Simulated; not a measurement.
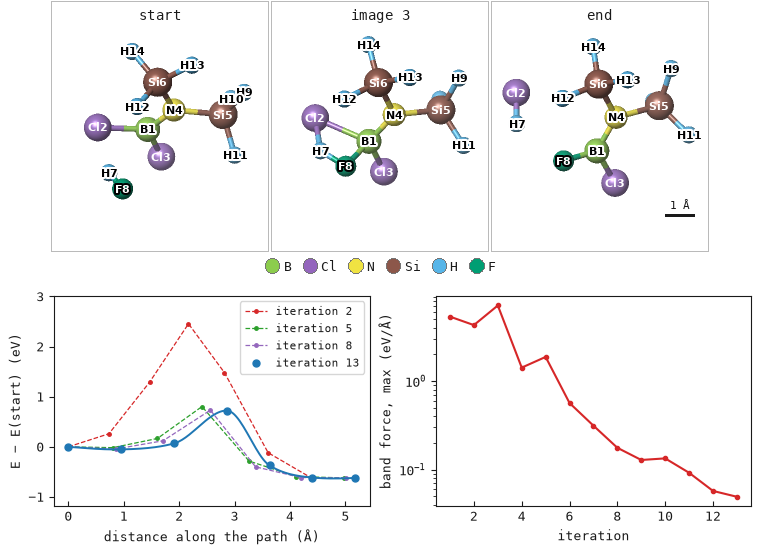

NEB run on BSi2NH7Cl2F, made up of BSi$_{2}$NH$_{6}$Cl$_{2}$ and HF. Images are numbered from 0 (start) to 6 (end). The plot follows the band through its iterations. The picture is a ball-and-stick view, seen from a free direction.

All numbers below come from RKS PBE0-D4/def2-SVP.

Input
```yaml
crystal:
  periodic: [false, false, false]
  atoms:
    - {symbol: B, position_ang: [0.480511, -0.485466, -1.211188]}
    - {symbol: Cl, position_ang: [2.265882, -0.455334, -1.236765]}
    - {symbol: Cl, position_ang: [-0.324236, -0.636468, -2.765838]}
    - {symbol: N, position_ang: [-0.219204, -0.394196, -0.008073]}
    - {symbol: Si, position_ang: [-1.989172, -0.369949, -0.062047]}
    - {symbol: Si, position_ang: [0.669783, -0.285981, 1.518210]}
    - {symbol: H, position_ang: [2.119947, 1.835676, -1.011475]}
    - {symbol: F, position_ang: [1.724068, 2.665115, -0.889607]}
    - {symbol: H, position_ang: [-2.455327, -0.221535, 1.336006]}
    - {symbol: H, position_ang: [-2.495996, -1.643636, -0.624351]}
    - {symbol: H, position_ang: [-2.457917, 0.774933, -0.875068]}
    - {symbol: H, position_ang: [1.515080, 0.929050, 1.536113]}
    - {symbol: H, position_ang: [-0.340634, -0.216541, 2.598286]}
    - {symbol: H, position_ang: [1.507216, -1.495671, 1.695997]}
basis:
  gaussian: {orbitals: def2-SVP}
hamiltonian: {xc: pbe0, dispersion: d4}
neb:
  images: 5
  climbing: true
  max_iterations: 40
  initial_path: idpp
  final_atoms:
    - {symbol: B, position_ang: [0.048862, 0.962156, -1.101325]}
    - {symbol: Cl, position_ang: [3.056385, -1.055277, -1.104187]}
    - {symbol: Cl, position_ang: [-0.885319, 1.002984, -2.601667]}
    - {symbol: N, position_ang: [-0.384067, 0.236715, 0.014730]}
    - {symbol: Si, position_ang: [-1.881617, -0.687760, -0.065975]}
    - {symbol: Si, position_ang: [0.519157, 0.149627, 1.524896]}
    - {symbol: H, position_ang: [2.935756, 0.210909, -1.263216]}
    - {symbol: F, position_ang: [1.184692, 1.664060, -1.103535]}
    - {symbol: H, position_ang: [-2.010614, -1.327414, 1.269494]}
    - {symbol: H, position_ang: [-1.805973, -1.733135, -1.111974]}
    - {symbol: H, position_ang: [-3.041864, 0.202285, -0.302046]}
    - {symbol: H, position_ang: [1.737495, 0.980901, 1.417483]}
    - {symbol: H, position_ang: [-0.344511, 0.656410, 2.621214]}
    - {symbol: H, position_ang: [0.871619, -1.262457, 1.806310]}
```

Command:
```bash
dft run in.yaml --threads 4 --pin off --events-out ev --progress --plain --max-ram 46080MiB --backend cpu
```

> Did the band converge, and can the barrier be trusted?

The run is converged, with reservations. The band converged in 13 iterations. The largest component of the band force went from 5.3 to 0.049 eV/Å. The climbing image converged on the top of the path. The largest force component is 0.27 eV/Å at the start and 0.24 eV/Å at the end; unless such forces sit on atoms held in place, that end is no minimum, and the barrier measured from it can be far off. The first iteration put the highest image at 4.27 eV. Relative to the start the highest point is image 3 at +0.72 eV and the end lies at −0.62 eV, but the profile dips to −0.05 eV at image 1 on the way, so an end point isn't at the bottom of its valley along this path.

Limits of the set-up: the start holds two separate molecules, 2.3 Å apart at their closest, whose relative position is a soft coordinate.

The run took about 15 core-minutes on a shared host.

Hardware: 4 threads of AMD EPYC 7R13. The machine was shared with other jobs. The program was a development build.
